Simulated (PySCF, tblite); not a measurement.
**C4H9GeO radical: geometry, infrared bands and EPR parameters**

Wanted: the infrared bands and EPR parameters of C4H9GeO radical (`[CH2][C@H](C=C)[O][GeH3]`), by calculation.

Programs: tblite 0.8.0 and PySCF 2.14.0, with density-fitted response routines of our own. Each step states its level of theory. These are calculated values for one molecule in the gas phase, unless marked as measured. Atoms count from 0, in the outputs and in this text.

## (1) Starting geometry

15 atoms, charge 0, multiplicity 2; geometry from: force field or distance geometry start.

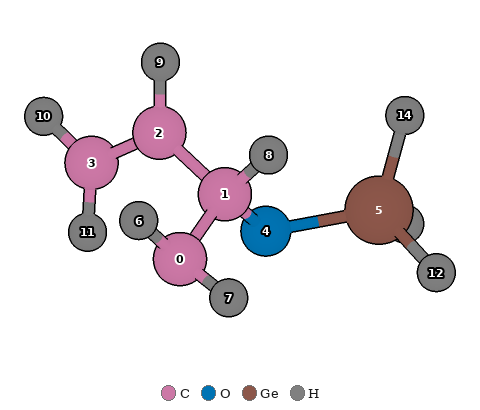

The starting geometry (carbon pink, oxygen blue, germanium brown, hydrogen grey), atoms numbered; sticks join atoms by distance.

## (2) Optimising the geometry with GFN2-xTB

Job settings and geometry (Å):

```
{"job": {"kind": "relax", "xc": "GFN2-xTB", "basis": "xTB"}, "charge": 0, "multiplicity": 2}
C     -0.969300    -1.216300    -1.060000
C     -0.186300    -0.453200    -0.034600
C     -1.113900     0.302500     0.851900
C     -1.971900     1.230900     0.336800
O      0.653900     0.499400    -0.564800
Ge     2.357300     0.309400    -0.152900
H     -1.748000    -1.799900    -0.505900
H     -0.309800    -1.916400    -1.612100
H      0.318800    -1.214200     0.598700
H     -1.181100     0.165900     1.929100
H     -2.654400     1.767700     1.006900
H     -1.948500     1.385500    -0.726000
H      3.116700    -0.677600    -1.059600
H      3.025600     1.714100    -0.342100
H      2.606500    -0.090100     1.312800
```

Run with:

```bash
> OMP_NUM_THREADS=1 python probes_run.py task.json out
```

One launch serves the whole session: the jobs run in the order shown.

The program printed:

```text
step      E/eV     max force
  0    -517.05649    3.330
  1    -517.32869    2.489
  2    -517.48286    0.785
  3    -517.55019    0.655
  4    -517.60386    0.538
  5    -517.62883    0.655
  6    -517.65617    0.635
  7    -517.68081    0.438
  8    -517.70021    0.327
  9    -517.71209    0.268
 10    -517.72081    0.194
 11    -517.72861    0.252
 12    -517.73750    0.276
 13    -517.74592    0.217
 14    -517.75177    0.176
 15    -517.75518    0.134
 16    -517.75764    0.117
 17    -517.76001    0.117
 18    -517.76220    0.127
 19    -517.76417    0.121
 20    -517.76613    0.114
 21    -517.76820    0.127
 22    -517.77024    0.118
 23    -517.77201    0.156
 24    -517.77365    0.125
 25    -517.77549    0.103
 26    -517.77812    0.120
 27    -517.78019    0.118
 28    -517.78224    0.102
 29    -517.78372    0.101
 30    -517.78491    0.074
 31    -517.78604    0.081
 32    -517.78718    0.081
 33    -517.78810    0.069
 34    -517.78878    0.075
 35    -517.78941    0.069
 36    -517.79018    0.104
 37    -517.79109    0.103
 38    -517.79187    0.063
 39    -517.79231    0.040
 40    -517.79256    0.046
 41    -517.79277    0.056
 42    -517.79299    0.041
 43    -517.79325    0.052
 44    -517.79357    0.059
 45    -517.79404    0.079
 46    -517.79472    0.108
 47    -517.79555    0.099
 48    -517.79657    0.126
 49    -517.79784    0.160
 50    -517.80027    0.207
 51    -517.80358    0.224
 52    -517.80766    0.225
 53    -517.80815    0.429
 54    -517.81420    0.151
 55    -517.81601    0.177
 56    -517.81973    0.158
 57    -517.82248    0.201
 58    -517.82434    0.103
 59    -517.82602    0.128
 60    -517.82824    0.153
 61    -517.83100    0.150
 62    -517.83359    0.134
 63    -517.83386    0.350
 64    -517.83687    0.107
 65    -517.83811    0.145
 66    -517.84013    0.127
 67    -517.84094    0.081
 68    -517.84191    0.070
 69    -517.84308    0.083
 70    -517.84387    0.080
 71    -517.84502    0.070
 72    -517.84583    0.073
 73    -517.84659    0.061
 74    -517.84720    0.064
 75    -517.84820    0.061
 76    -517.84905    0.070
 77    -517.85006    0.078
 78    -517.85111    0.102
 79    -517.85257    0.123
 80    -517.85462    0.126
 81    -517.85656    0.129
 82    -517.85779    0.451
 83    -517.86197    0.156
 84    -517.86504    0.111
 85    -517.86889    0.147
 86    -517.87271    0.136
 87    -517.87683    0.204
 88    -517.87892    0.327
 89    -517.88526    0.160
 90    -517.89034    0.150
 91    -517.89687    0.141
 92    -517.90082    0.153
 93    -517.90610    0.203
 94    -517.91121    0.219
 95    -517.91548    0.223
 96    -517.91857    0.193
 97    -517.92095    0.128
 98    -517.92317    0.118
 99    -517.92490    0.108
100    -517.92774    0.198
101    -517.93018    0.171
102    -517.93227    0.095
103    -517.93353    0.077
104    -517.93421    0.076
105    -517.93494    0.073
106    -517.93580    0.068
107    -517.93654    0.056
108    -517.93706    0.045
109    -517.93744    0.039
110    -517.93782    0.042
111    -517.93827    0.053
112    -517.93883    0.057
113    -517.93947    0.069
114    -517.94014    0.080
115    -517.94070    0.057
116    -517.94116    0.063
117    -517.94171    0.065
118    -517.94242    0.064
119    -517.94313    0.069
120    -517.94364    0.059
121    -517.94403    0.053
122    -517.94450    0.056
123    -517.94521    0.094
124    -517.94625    0.117
125    -517.94748    0.098
126    -517.94872    0.076
127    -517.94961    0.065
128    -517.95021    0.083
129    -517.95057    0.051
130    -517.95089    0.052
131    -517.95112    0.050
132    -517.95155    0.050
133    -517.95202    0.055
134    -517.95248    0.042
135    -517.95271    0.025
136    -517.95281    0.042
137    -517.95287    0.031
138    -517.95301    0.026
139    -517.95312    0.039
140    -517.95330    0.044
141    -517.95346    0.035
142    -517.95359    0.020
143    -517.95368    0.013
144    -517.95375    0.016
145    -517.95382    0.017
146    -517.95388    0.018
147    -517.95393    0.017
148    -517.95399    0.017
149    -517.95408    0.020
150    -517.95423    0.027
151    -517.95451    0.049
152    -517.95499    0.068
153    -517.95569    0.076
154    -517.95647    0.070
155    -517.95720    0.058
156    -517.95777    0.044
157    -517.95817    0.047
158    -517.95833    0.052
159    -517.95860    0.029
160    -517.95874    0.024
161    -517.95898    0.035
162    -517.95916    0.037
163    -517.95960    0.058
164    -517.96015    0.061
165    -517.96066    0.079
166    -517.96114    0.080
167    -517.96185    0.074
168    -517.96241    0.064
169    -517.96313    0.058
170    -517.96335    0.085
171    -517.96389    0.055
172    -517.96430    0.036
173    -517.96466    0.056
174    -517.96515    0.047
175    -517.96589    0.068
176    -517.96668    0.070
177    -517.96684    0.071
178    -517.96697    0.132
179    -517.96790    0.072
180    -517.96825    0.040
181    -517.96881    0.047
182    -517.96894    0.048
183    -517.96912    0.034
184    -517.96923    0.026
185    -517.96935    0.031
186    -517.96946    0.029
187    -517.96958    0.042
188    -517.96978    0.044
189    -517.97006    0.055
190    -517.97029    0.057
191    -517.97061    0.071
192    -517.97098    0.078
193    -517.97153    0.072
194    -517.97209    0.074
195    -517.97276    0.065
196    -517.97373    0.109
197    -517.97291    0.189
198    -517.97319    0.230
199    -517.97598    0.092
200    -517.97770    0.116
201    -517.97958    0.134
202    -517.97832    0.209
203    -517.98239    0.083
204    -517.98362    0.063
205    -517.98476    0.123
206    -517.98666    0.087
207    -517.98739    0.047
208    -517.98891    0.049
209    -517.98988    0.065
210    -517.99055    0.069
211    -517.99086    0.044
212    -517.99107    0.030
213    -517.99119    0.026
214    -517.99130    0.020
215    -517.99139    0.016
216    -517.99144    0.016
217    -517.99148    0.018
218    -517.99154    0.018
219    -517.99159    0.017
220    -517.99166    0.015
221    -517.99171    0.018
222    -517.99175    0.019
223    -517.99179    0.016
224    -517.99180    0.010
225    -517.99181    0.006
```

Step by step: (not every step is listed)

```
step  energy from step 0 (eV)  largest force (eV/Å)
   0                   0.0000                3.3305
   1                  -0.2722                2.4886
   2                  -0.4264                0.7848
   3                  -0.4937                0.6545
   4                  -0.5474                0.5380
   5                  -0.5723                0.6550
   6                  -0.5997                0.6355
   7                  -0.6243                0.4383
   8                  -0.6437                0.3268
  29                  -0.7272                0.1014
  50                  -0.7438                0.2067
  71                  -0.7885                0.0695
  92                  -0.8443                0.1534
 113                  -0.8830                0.0687
 134                  -0.8960                0.0425
 155                  -0.9007                0.0582
 176                  -0.9102                0.0695
 197                  -0.9164                0.1894
 218                  -0.9350                0.0176
 220                  -0.9352                0.0149
 221                  -0.9352                0.0181
 222                  -0.9353                0.0193
 223                  -0.9353                0.0165
 224                  -0.9353                0.0104
 225                  -0.9353                0.0063
```

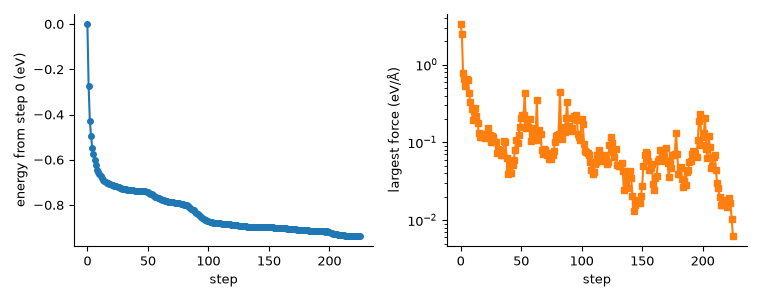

Energy and largest force along the relaxation.

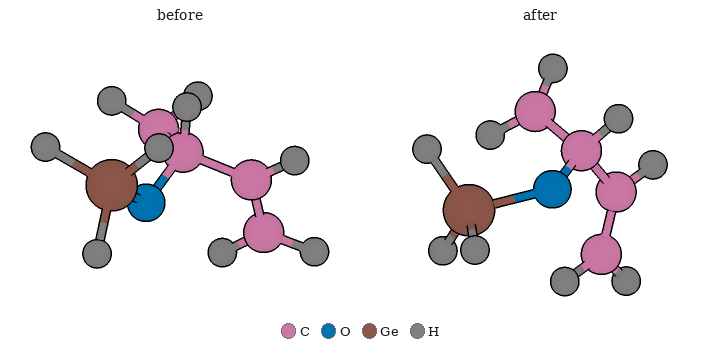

Before and after, at one scale.

Close pairs (by a distance rule), those that changed most:

| bond | before (Å) | after (Å) | change (Å) |
| --- | --- | --- | --- |
| Ge5–H13 | 1.567 | 1.488 | -0.079 |
| C0–H6 | 1.120 | 1.073 | -0.047 |
| C2–C3 | 1.365 | 1.322 | -0.043 |
| Ge5–H14 | 1.539 | 1.502 | -0.037 |
| Ge5–H12 | 1.540 | 1.507 | -0.033 |
| C0–H7 | 1.109 | 1.076 | -0.033 |
| C1–C2 | 1.489 | 1.521 | +0.031 |
| C0–C1 | 1.499 | 1.474 | -0.025 |

The final coordinates are the input of the step that follows.

## (3) Vibrational analysis with GFN2-xTB

Job settings and geometry (Å):

```
{"job": {"kind": "ir", "xc": "GFN2-xTB", "basis": "xTB"}, "charge": 0, "multiplicity": 2}
C     -0.275236    -1.618842    -0.149470
C     -0.175475    -0.550274     0.860482
C     -1.480414     0.193834     0.624729
C     -1.589152     1.312311    -0.071782
O      0.952529     0.274403     0.767492
Ge     2.088157     0.430875    -0.547784
H     -0.870532    -2.488265     0.053153
H     -0.044163    -1.374024    -1.171605
H     -0.186860    -0.962553     1.879695
H     -2.347195    -0.304522     1.034297
H     -2.541707     1.784861    -0.240235
H     -0.723212     1.813049    -0.474165
H      1.422537     0.933718    -1.803375
H      3.001118     1.443212     0.048529
H      2.765192    -0.879794    -0.831873
```

The program printed:

```text
mode    cm-1     km/mol
  1      58.8      1.21
  2      91.9      0.79
  3     135.8      3.38
  4     146.4      0.15
  5     220.3      2.70
  6     263.4      2.49
  7     291.5      1.50
  8     403.5     17.63
  9     488.0     52.48
 10     531.6     49.56
 11     568.0     64.06
 12     606.6     92.92
 13     614.6     22.19
 14     643.4     82.19
 15     758.6    291.06
 16     801.8    164.24
 17     835.5    146.18
 18     868.2     33.09
 19     880.3      8.27
 20     932.9     20.04
 21     990.6     37.33
 22    1002.5     33.66
 23    1087.3     17.28
 24    1161.3     65.24
 25    1201.0      2.83
 26    1266.1      5.53
 27    1304.1     15.94
 28    1374.7      4.82
 29    1390.2      2.09
 30    1666.1     14.07
 31    1911.3    161.80
 32    1977.0    460.86
 33    2096.6    385.33
 34    2855.9     51.15
 35    3068.9     24.98
 36    3090.2      6.83
 37    3092.0     23.42
 38    3120.3     43.06
 39    3160.3     33.13
```

Which atoms move in the most intense modes:

```csv
cm⁻¹,km/mol,atoms
607,92.9,"O4 29 %, C2 16 %, C1 15 %"
643,82.2,"H13 18 %, O4 13 %, C2 11 %"
759,291.1,"H13 41 %, H14 28 %, H12 26 %"
802,164.2,"H13 57 %, H12 21 %, H14 20 %"
836,146.2,"H12 50 %, H14 44 %"
1911,161.8,"H12 75 %, H14 20 %"
1977,460.9,"H14 76 %, H12 22 %"
2097,385.3,H13 93 %
```

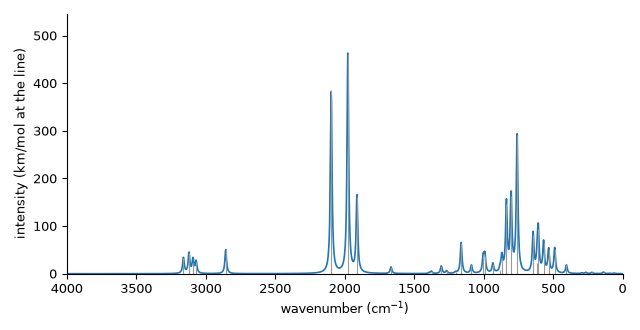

The infrared spectrum from these modes, unscaled. Lines are broadened to a width of 14 cm⁻¹ (Lorentzian).

## (4) EPR parameters: B3LYP/def2-TZVP-core+pcH-1

Settings changed since step 3:

```diff
@@ -1,2 +1,2 @@
-{"job": {"kind": "ir", "xc": "GFN2-xTB", "basis": "xTB"}, "charge": 0, "multiplicity": 2}
+{"job": {"kind": "epr", "basis": "pcH-1"}, "charge": 0, "multiplicity": 2}
 C     -0.275236    -1.618842    -0.149470
```

With the program's defaults for keys left out, this is: UKS B3LYP, def2-TZVP-core on Ge, pcH-1 on C H O, non-relativistic, mean-field spin-orbit, GIAO.

The program printed:

```text
UKS, coarse grid
  cycle   1  E = -2309.87437337  |g| = 1.43e+00
  cycle   2  E = -2309.48950282  |g| = 1.40e+00
  cycle   3  E = -2309.92572104  |g| = 6.17e-01
  cycle   4  E = -2310.04602817  |g| = 1.59e-01
  cycle   5  E = -2310.05118755  |g| = 4.10e-02
  cycle   6  E = -2310.05164727  |g| = 7.67e-03
  cycle   7  E = -2310.05166724  |g| = 3.24e-03
  cycle   8  E = -2310.05167303  |g| = 1.45e-03
  cycle   9  E = -2310.05167384  |g| = 4.69e-04
UKS, final grid
  cycle   1  E = -2310.05167480  |g| = 5.46e-04
  cycle   2  E = -2310.05167457  |g| = 9.30e-04
  cycle   3  E = -2310.05167498  |g| = 1.08e-04
  cycle   4  E = -2310.05167499  |g| = 6.18e-05
  cycle   5  E = -2310.05167500  |g| = 2.39e-05
E = -2310.05167500 Eh   <S^2> = 0.7563 (exact 0.7500)
g shifts (ppm)      1          2          3
  rmc          -147       -147       -147
  gc             13         34         29
  oz_so         217        612        662
  total          83        499        544
hyperfine (MHz)  atom isotope    a_iso     a_fc   dipolar eigenvalues
    0   13C      97.34      97.43    -78.45    -77.66    156.10
    1   13C     -25.86     -25.87     -3.38     -0.64      4.01
    2   13C      67.69      67.70    -13.40     -0.62     14.02
    3   13C      12.69      12.70    -11.06     -9.92     20.98
    4   17O      -3.19      -3.18     -5.26      2.47      2.79
    5  73Ge       0.04       0.03     -0.21      0.01      0.20
    6    1H     -59.51     -59.52    -37.42     -0.85     38.27
    7    1H     -47.91     -47.92    -36.97     -1.26     38.22
    8    1H      36.24      36.24     -5.55     -4.59     10.14
    9    1H       0.68       0.69     -4.17     -2.62      6.79
   10    1H      -2.51      -2.51     -5.63     -1.10      6.73
   11    1H      -6.74      -6.74     -4.01     -0.64      4.65
   12    1H       0.23       0.23     -1.64     -1.22      2.87
   13    1H      -0.07      -0.07     -0.91     -0.70      1.61
   14    1H       4.62       4.62     -2.64     -2.05      4.69
```

It took 2.5 min on 1 thread of Arm Neoverse V2, shared host; peak memory 1.3 GiB.

Principal g values 2.00240, 2.00282, 2.00286; g(iso) = 2.00269, against 2.00232 for a free electron.

Mean a(iso) over the nuclei that a row names, and the largest dipolar term of the row (other rows stand at the frozen geometry):

```csv
nuclei,isotope,a(iso) (MHz),"a(iso) (G, at g = 2.0023)",largest dipolar term (MHz)
C0,13C,97.3,34.7,156.1
C2,13C,67.7,24.2,14.0
"H6, H7",1H,-53.7,-19.2,38.3
H8,1H,36.2,12.9,10.1
C1,13C,-25.9,-9.2,4.0
C3,13C,12.7,4.5,21.0
H11,1H,-6.7,-2.4,4.6
O4,17O,-3.2,-1.1,-5.3
H10,1H,-2.5,-0.9,6.7
"H12, H13, H14",1H,1.6,0.6,4.7
H9,1H,0.7,0.2,6.8
Ge5,73Ge,0.0,0.0,-0.2
```

Mulliken spin populations:

C0 1.02; C1 -0.06; C2 -0.04; C3 0.14; O4 0.01; Ge5 0.00; H6 -0.04; H7 -0.04; H8 0.01; H9 0.00; H10 0.00; H11 0.00; H12 0.00; H13 0.00; H14 0.00

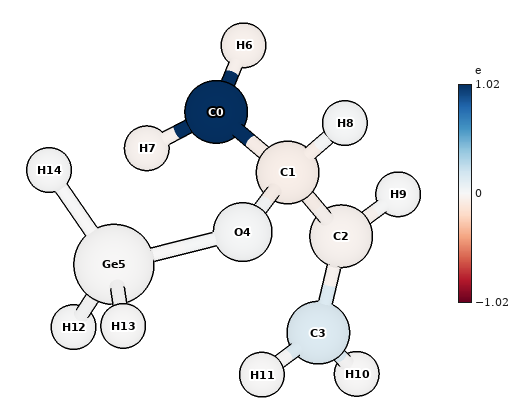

Mulliken spin populations, as colours on the atoms.

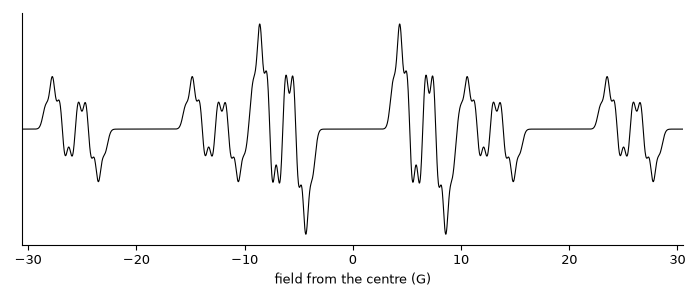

First-order isotropic spectrum (first derivative, main isotopes with spin only, couplings over 0.8 MHz, Gaussian width 0.3 G; couplings of the frozen geometry, rotation of groups not averaged beyond the rows shown).

Orbitals, density, ELF and potential are computed afterwards from the orbital file.

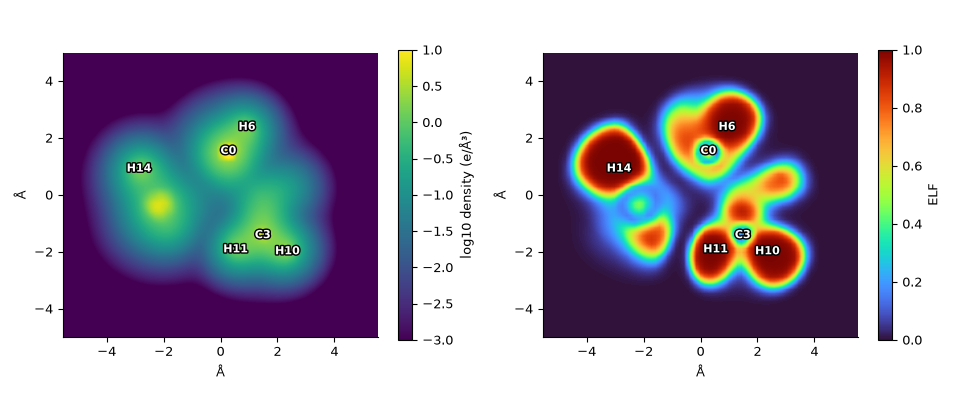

Density (left) and ELF (right) in a plane through or near 6 of the atoms.

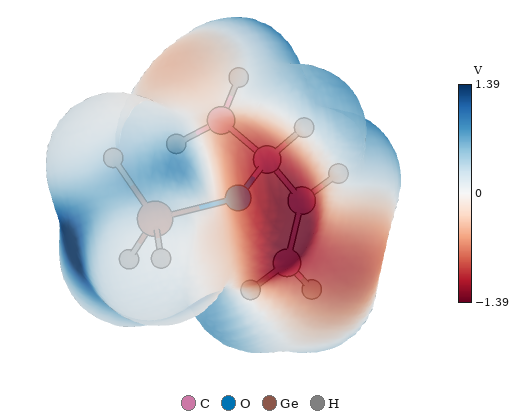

Electrostatic potential on the surface of density 0.002 e/bohr³; red is low, blue high. It runs from -1.39 V near O4 to 1.02 V near H14.

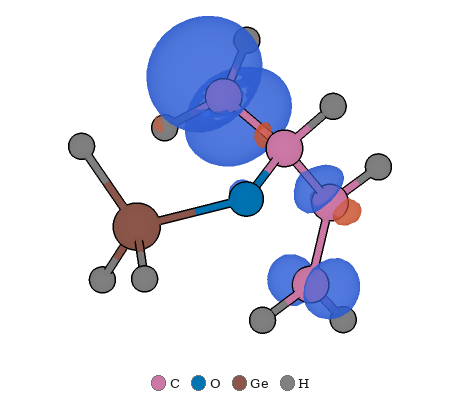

Spin density at ±0.04 e/Å³ (alpha excess blue, beta excess red).

## (5) What came out

```
                                                                  quantity                  value
                                 strongest single infrared mode (GFN2-xTB)  1977 cm⁻¹, 461 km/mol
                                              zero-point energy (GFN2-xTB)          67.1 kcal/mol
                                                            g(iso) (B3LYP)                2.00269
                                                                      ⟨S²⟩     0.756 (exact 0.75)
                                        largest a(iso) (averaged by class)    13C on C0, 97.3 MHz
potential on the surface of density 0.002 e/bohr³, 1st and 99th percentile     -1.39 V and 1.02 V
```

**Reading.** Relaxing lowered the energy by 0.935 eV in 225 steps; the close pair that moved most is Ge5–H13, from 1.567 to 1.488 Å. No mode is imaginary among the 39: a minimum at this level. The strongest single mode, at 1977 cm⁻¹, moves mainly H14. Unscaled tight-binding wavenumbers are off by several per cent, some by more. Its intensities can rank the bands wrongly. Most of the unpaired spin sits on C0 (1.02 e). The isotropic g lies 0.4 ppt above the free-electron value. The hyperfine terms hold no scalar relativity, which the heavier nuclei need. These values are for one conformer; the search (at its own cheap level) found 1 more, at 0.05 kcal/mol, and measured spectra average over such forms.
